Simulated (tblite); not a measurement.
**C3H13N3OSi2: geometry relaxation (part 1 of 3)**

The run: geometry relaxation of C3H13N3OSi2. Method and program: GFN2-xTB geometry optimisation, gas phase (tblite 0.8.0).

It belongs to a series of runs on one base structure; here: H on Si replaced by allyl.

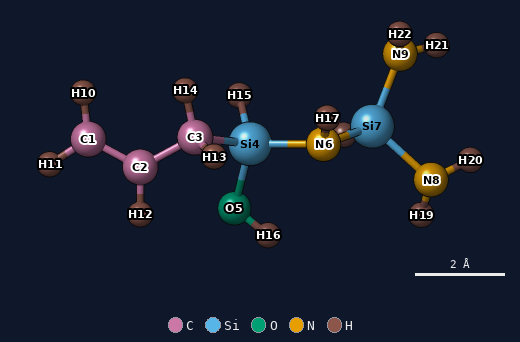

Fig. 1: The input geometry (ball-and-stick view, seen at a tilt; atoms are numbered from 1 in the order of the input).

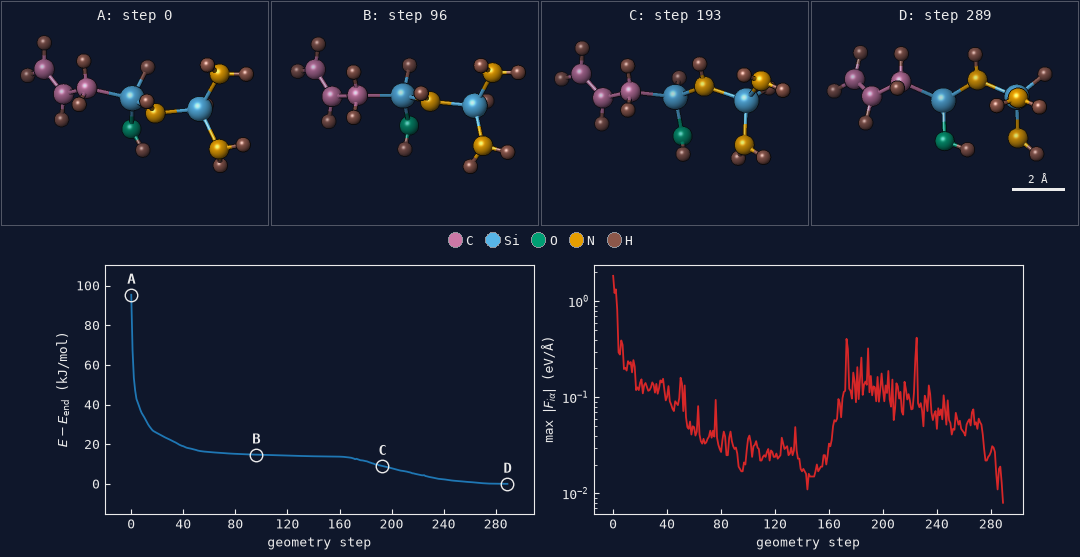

Fig. 2: Frames of the relaxation (ball-and-stick view, seen at a tilt) above the curves, on which the letters mark them (steps are counted from 0).

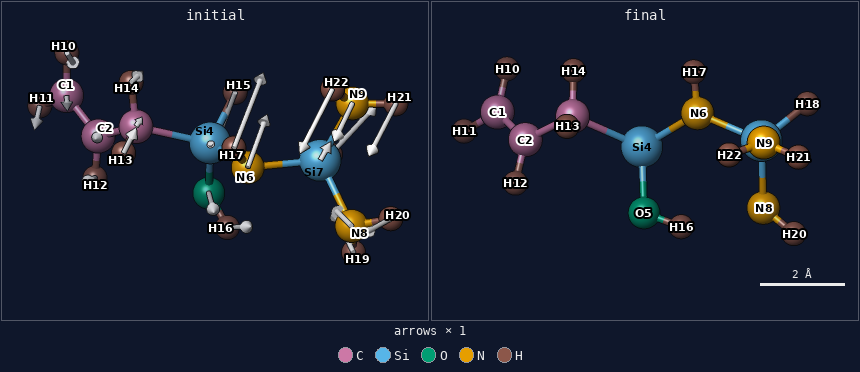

Fig. 3: Before (left) and after (right) the relaxation, at one scale (ball-and-stick view, seen at a tilt). The white arrows give the displacements, at true length. The energy falls by 95.4 kJ/mol in 289 geometry steps. The largest force component goes from 1.8 to 0.008 eV/Å. H17 moves most after the best rigid fit: 2.48 Å. Largest moves by element: H 2.48 Å, N 1.59 Å, O 1.55 Å, Si 0.54 Å, C 0.40 Å. Distances before and after: Si4–O5 1.742 → 1.621 Å, Si7–N8 1.799 → 1.745 Å, Si4–N6 1.785 → 1.733 Å, C3–Si4 1.860 → 1.903 Å. Among the angles that change: Si4–N6–Si7 108.4° → 129.0°, N8–Si7–H18 106.3° → 114.4°, Si7–N8–H19 109.5° → 116.0°. (Atoms are counted from 1 in the order of the input.)

These pictures come from the run below.

Input:
```
{"job": {"kind": "relax", "xc": "GFN2-xTB", "basis": "xTB"}, "charge": 0, "multiplicity": 1}
C      4.192900     0.277600     0.801700
C      3.179900    -0.407200     0.258600
C      2.104300     0.223100    -0.480800
Si     0.444000    -0.090600     0.296800
O      0.555600    -1.597400     1.162900
N     -0.841200    -0.138600    -0.940400
Si    -2.391700     0.107400    -0.142700
N     -3.490000    -1.159400    -0.794400
N     -3.076400     1.713100    -0.350700
H      4.285300     1.348500     0.741500
H      4.950300    -0.261400     1.342900
H      3.184200    -1.491500     0.403600
H      2.087400    -0.164700    -1.500200
H      2.319300     1.310100    -0.562000
H      0.221700     0.941400     1.332800
H     -0.079400    -2.240500     0.790900
H     -0.645400     0.515400    -1.726200
H     -2.272100    -0.151800     1.306000
H     -3.458200    -1.991900    -0.183400
H     -4.446400    -0.782100    -0.872500
H     -4.079200     1.824500    -0.116300
H     -2.755300     2.235300    -1.169700
```

The first line tells a small driver script what to run in tblite; the rest is the geometry in Å.

Run as:
```bash
OMP_NUM_THREADS=1 python <driver script> task.json out
```

Log:
```
step      E/eV     max force
  0    -800.02710    2.581
  1    -800.31838    1.691
  2    -800.46209    1.540
  3    -800.52755    0.941
  4    -800.57171    0.352
  5    -800.58997    0.337
  6    -800.60936    0.394
  7    -800.62916    0.355
  8    -800.64496    0.278
  9    -800.65601    0.261
 10    -800.66754    0.226
 11    -800.68007    0.284
 12    -800.69306    0.240
 13    -800.70522    0.253
 14    -800.71543    0.215
 15    -800.72446    0.251
 16    -800.73333    0.216
 17    -800.73941    0.145
 18    -800.74353    0.145
 19    -800.74713    0.136
 20    -800.75063    0.164
 21    -800.75433    0.181
 22    -800.75806    0.146
 23    -800.76173    0.154
 24    -800.76554    0.149
 25    -800.76937    0.151
 26    -800.77281    0.136
 27    -800.77594    0.123
 28    -800.77901    0.131
 29    -800.78225    0.152
 30    -800.78571    0.139
 31    -800.78938    0.115
 32    -800.79288    0.142
 33    -800.79614    0.116
 34    -800.79916    0.138
 35    -800.80295    0.160
 36    -800.80706    0.179
 37    -800.81128    0.195
 38    -800.81442    0.164
 39    -800.81717    0.099
 40    -800.81885    0.112
 41    -800.82237    0.133
 42    -800.82534    0.109
 43    -800.82758    0.087
 44    -800.82883    0.083
 45    -800.83005    0.081
 46    -800.83187    0.102
 47    -800.83391    0.109
 48    -800.83547    0.094
 49    -800.83698    0.130
 50    -800.83895    0.170
 51    -800.84139    0.143
 52    -800.84303    0.084
 53    -800.84419    0.162
 54    -800.84520    0.065
 55    -800.84596    0.050
 56    -800.84688    0.051
 57    -800.84754    0.058
 58    -800.84825    0.046
 59    -800.84884    0.053
 60    -800.84939    0.056
 61    -800.84997    0.053
 62    -800.85060    0.047
 63    -800.85114    0.102
 64    -800.85159    0.050
 65    -800.85198    0.038
 66    -800.85255    0.041
 67    -800.85305    0.041
 68    -800.85355    0.038
 69    -800.85391    0.048
 70    -800.85433    0.049
 71    -800.85490    0.051
 72    -800.85555    0.060
 73    -800.85609    0.054
 74    -800.85651    0.049
 75    -800.85692    0.042
 76    -800.85737    0.102
 77    -800.85780    0.050
 78    -800.85814    0.035
 79    -800.85837    0.031
 80    -800.85852    0.030
 81    -800.85885    0.038
 82    -800.85920    0.046
 83    -800.85958    0.044
 84    -800.85988    0.036
 85    -800.86011    0.031
 86    -800.86035    0.043
 87    -800.86068    0.047
 88    -800.86110    0.038
 89    -800.86147    0.035
 90    -800.86171    0.031
 91    -800.86189    0.031
 92    -800.86208    0.036
 93    -800.86229    0.024
 94    -800.86247    0.026
 95    -800.86257    0.021
 96    -800.86267    0.022
 97    -800.86281    0.026
 98    -800.86298    0.025
 99    -800.86315    0.029
100    -800.86332    0.038
101    -800.86352    0.040
102    -800.86378    0.035
103    -800.86404    0.030
104    -800.86424    0.036
105    -800.86440    0.037
106    -800.86461    0.039
107    -800.86493    0.035
108    -800.86530    0.034
109    -800.86559    0.028
110    -800.86575    0.030
111    -800.86586    0.032
112    -800.86599    0.031
113    -800.86619    0.030
114    -800.86639    0.031
115    -800.86655    0.032
116    -800.86675    0.029
117    -800.86701    0.029
118    -800.86721    0.030
119    -800.86743    0.025
120    -800.86768    0.032
121    -800.86794    0.037
122    -800.86820    0.030
123    -800.86841    0.028
124    -800.86858    0.028
125    -800.86876    0.039
126    -800.86896    0.039
127    -800.86920    0.033
128    -800.86946    0.032
129    -800.86962    0.035
130    -800.86980    0.027
131    -800.86999    0.032
132    -800.87021    0.034
133    -800.87043    0.029
134    -800.87062    0.034
135    -800.87074    0.055
136    -800.87091    0.034
137    -800.87110    0.028
138    -800.87128    0.025
139    -800.87139    0.022
140    -800.87146    0.018
141    -800.87153    0.020
142    -800.87160    0.019
143    -800.87166    0.020
144    -800.87171    0.013
145    -800.87175    0.020
146    -800.87180    0.019
147    -800.87188    0.018
148    -800.87194    0.020
149    -800.87202    0.021
150    -800.87210    0.019
151    -800.87220    0.020
152    -800.87228    0.019
153    -800.87238    0.021
154    -800.87248    0.024
155    -800.87260    0.024
156    -800.87274    0.025
157    -800.87288    0.026
158    -800.87303    0.026
159    -800.87320    0.029
160    -800.87342    0.041
161    -800.87367    0.039
162    -800.87397    0.046
163    -800.87444    0.059
164    -800.87505    0.064
165    -800.87586    0.062
166    -800.87672    0.082
167    -800.87746    0.124
168    -800.87829    0.125
169    -800.87932    0.069
170    -800.88125    0.104
171    -800.88342    0.132
172    -800.88680    0.142
173    -800.88453    0.488
174    -800.88687    0.358
175    -800.88905    0.178
176    -800.89210    0.124
177    -800.89281    0.120
178    -800.89355    0.182
179    -800.89532    0.151
180    -800.89669    0.105
181    -800.89778    0.301
182    -800.90048    0.111
183    -800.90315    0.197
184    -800.90514    0.266
185    -800.90789    0.109
186    -800.90949    0.141
187    -800.91250    0.154
188    -800.91463    0.157
189    -800.91252    0.346
190    -800.91812    0.124
191    -800.91903    0.214
192    -800.92070    0.126
193    -800.92252    0.145
194    -800.92429    0.146
195    -800.92551    0.096
196    -800.92666    0.205
197    -800.92835    0.098
198    -800.93024    0.122
199    -800.93210    0.179
200    -800.93410    0.141
201    -800.93604    0.116
202    -800.93762    0.179
203    -800.93943    0.119
204    -800.94130    0.224
205    -800.94337    0.114
206    -800.94483    0.089
207    -800.94648    0.170
208    -800.94730    0.076
209    -800.94827    0.091
210    -800.94960    0.179
211    -800.95064    0.162
212    -800.95214    0.119
213    -800.95419    0.143
214    -800.95541    0.095
215    -800.95753    0.083
216    -800.96039    0.190
217    -800.96108    0.126
218    -800.96308    0.104
219    -800.96432    0.146
220    -800.96607    0.121
221    -800.96757    0.104
222    -800.96936    0.094
223    -800.97046    0.129
224    -800.97113    0.286
225    -800.97019    0.471
226    -800.97463    0.090
227    -800.97605    0.080
228    -800.97813    0.102
229    -800.97966    0.089
230    -800.98074    0.064
231    -800.98195    0.107
232    -800.98346    0.104
233    -800.98492    0.074
234    -800.98676    0.148
235    -800.98823    0.109
236    -800.98926    0.085
237    -800.99009    0.073
238    -800.99088    0.070
239    -800.99137    0.074
240    -800.99195    0.066
241    -800.99278    0.078
242    -800.99390    0.065
243    -800.99492    0.075
244    -800.99592    0.071
245    -800.99679    0.112
246    -800.99785    0.089
247    -800.99878    0.073
248    -800.99929    0.093
249    -800.99980    0.059
250    -801.00034    0.061
251    -801.00072    0.058
252    -801.00115    0.057
253    -801.00186    0.065
254    -801.00263    0.069
255    -801.00335    0.070
256    -801.00408    0.066
257    -801.00479    0.069
258    -801.00528    0.053
259    -801.00563    0.056
260    -801.00597    0.060
261    -801.00642    0.053
262    -801.00722    0.070
263    -801.00791    0.071
264    -801.00859    0.071
265    -801.00917    0.054
266    -801.00984    0.080
267    -801.01064    0.078
268    -801.01136    0.060
269    -801.01189    0.057
270    -801.01228    0.064
271    -801.01274    0.087
272    -801.01321    0.079
273    -801.01370    0.052
274    -801.01404    0.043
275    -801.01428    0.038
276    -801.01442    0.023
277    -801.01451    0.024
278    -801.01462    0.028
279    -801.01477    0.028
280    -801.01494    0.034
281    -801.01507    0.035
282    -801.01518    0.031
283    -801.01527    0.028
284    -801.01535    0.020
285    -801.01540    0.014
286    -801.01545    0.018
287    -801.01547    0.019
288    -801.01550    0.013
289    -801.01552    0.009
```

Trajectory as extended XYZ (Å, eV, eV/Å), 22 of the 290 frames kept, from step=0 to step=289:
```
22
Properties=species:S:1:pos:R:3:forces:R:3 step=0 energy=-800.02710
C     4.1929    0.2776    0.8017   -0.6020  -0.7710  -0.1950
C     3.1799   -0.4072    0.2586    1.7310  -0.0070   1.0180
C     2.1043    0.2231   -0.4808   -0.0230   0.8510  -1.1250
Si    0.4440   -0.0906    0.2968   -0.7410  -1.5160   1.0080
O     0.5556   -1.5974    1.1629   -1.1790   1.3750  -1.8390
N    -0.8412   -0.1386   -0.9404    0.5700   1.1180   0.7050
Si   -2.3917    0.1074   -0.1427   -1.0130  -0.5190  -0.5860
N    -3.4900   -1.1594   -0.7944    0.2610   0.7620   0.9120
N    -3.0764    1.7131   -0.3507   -0.0020  -0.6010  -0.0210
H     4.2853    1.3485    0.7415   -0.0280  -0.0390  -0.0410
H     4.9503   -0.2614    1.3429    0.1470   0.1780   0.0770
H     3.1842   -1.4915    0.4036   -0.2600   0.4310  -0.2320
H     2.0874   -0.1647   -1.5002    0.0540  -0.0570  -0.1330
H     2.3193    1.3101   -0.5620   -0.2250  -0.5610   0.0400
H     0.2217    0.9414    1.3328    0.0400  -0.2880  -0.1160
H    -0.0794   -2.2405    0.7909    0.6760   0.5110   0.5040
H    -0.6454    0.5154   -1.7262   -0.3210  -0.8840   0.8570
H    -2.2721   -0.1518    1.3060    0.0040   0.2280  -0.2200
H    -3.4582   -1.9919   -0.1834   -0.3890   0.6730  -0.7690
H    -4.4464   -0.7821   -0.8725    0.7070  -0.7190   0.1450
H    -4.0792    1.8245   -0.1163    1.2110   0.0540  -0.5840
H    -2.7553    2.2353   -1.1697   -0.6200  -0.2190   0.5930
22
Properties=species:S:1:pos:R:3:forces:R:3 step=14 energy=-800.71543
C     4.2206    0.2594    0.8195   -0.0370   0.0470   0.0220
C     3.2347   -0.3936    0.2294   -0.0130   0.0210   0.1110
C     2.1310    0.2333   -0.5466    0.1180  -0.0440  -0.0520
Si    0.4739   -0.0634    0.3619    0.1810   0.0020  -0.0530
O     0.4734   -1.5255    1.0959   -0.0380   0.1300  -0.1200
N    -0.8704    0.0078   -0.7219    0.0780  -0.1050   0.0590
Si   -2.4692    0.0946   -0.0634   -0.0760  -0.0310  -0.0590
N    -3.4999   -1.1210   -0.7462   -0.0340  -0.0800  -0.0840
N    -3.0686    1.6721   -0.3751   -0.0740   0.0790   0.0290
H     4.3062    1.3317    0.7409   -0.0200   0.0150   0.0060
H     4.9807   -0.2242    1.4137   -0.0730  -0.0490  -0.1060
H     3.1590   -1.4694    0.3233    0.0480   0.0300   0.0110
H     2.1395   -0.1996   -1.5468   -0.1820  -0.1040  -0.0470
H     2.3236    1.2993   -0.6737   -0.0580  -0.0180   0.1000
H     0.3543    0.8902    1.4667    0.0740  -0.0370  -0.0130
H    -0.1096   -2.2080    0.7737    0.0280   0.0230   0.0130
H    -0.7417    0.3583   -1.6570    0.0240  -0.0270   0.1170
H    -2.3299   -0.0511    1.3767   -0.0640  -0.0170   0.1510
H    -3.4767   -2.0647   -0.3964    0.1640   0.0020  -0.0150
H    -4.4595   -0.8847   -0.9357    0.0130   0.1120  -0.0040
H    -4.0315    1.8709   -0.1789   -0.0990   0.0550  -0.0120
H    -2.7503    2.2071   -1.1617    0.0410  -0.0060  -0.0530
22
Properties=species:S:1:pos:R:3:forces:R:3 step=28 energy=-800.77901
C     4.1999    0.2779    0.8025   -0.0350   0.0160   0.0820
C     3.2354   -0.3961    0.2026    0.0460  -0.0440  -0.1140
C     2.1165    0.1910   -0.5787    0.0070   0.0430  -0.0510
Si    0.5173   -0.0605    0.4266   -0.0340  -0.0010  -0.0460
O     0.5164   -1.5439    1.1084   -0.0100   0.0210   0.0510
N    -0.8843    0.0098   -0.5781   -0.0540   0.0610  -0.0910
Si   -2.5137    0.1296   -0.0014   -0.0360   0.0100   0.0890
N    -3.4434   -1.0805   -0.8334    0.0150  -0.0300   0.0810
N    -3.1033    1.7081   -0.3676    0.0010  -0.0050   0.0080
H     4.2657    1.3528    0.7654   -0.0390   0.0220  -0.0680
H     4.9597   -0.2161    1.3844    0.0140  -0.0130  -0.0160
H     3.2068   -1.4746    0.2935    0.0010   0.0280  -0.0290
H     2.0477   -0.2851   -1.5584    0.0110  -0.0940   0.0600
H     2.2922    1.2520   -0.7550    0.0140  -0.0080   0.0550
H     0.5217    0.8994    1.5274   -0.0490  -0.0450   0.0560
H    -0.1046   -2.1820    0.7669    0.0200  -0.0290   0.0560
H    -0.7726    0.3123   -1.5323    0.0790   0.0100   0.0710
H    -2.5002   -0.0168    1.4591   -0.0040   0.0320  -0.1270
H    -3.3104   -2.0461   -0.5732    0.0320   0.0500  -0.0790
H    -4.4309   -0.9032   -0.9274    0.0060  -0.0160  -0.0010
H    -4.0813    1.9135   -0.2511    0.0370  -0.0180  -0.0100
H    -2.7450    2.1779   -1.1820   -0.0220   0.0100   0.0230
```

The GFN2-xTB geometry optimisation behind this (22 atoms in its input) took 3.2 s on one thread of Arm Neoverse V1, with a peak memory of 0.19 GiB. The host was shared, so the time is rough.
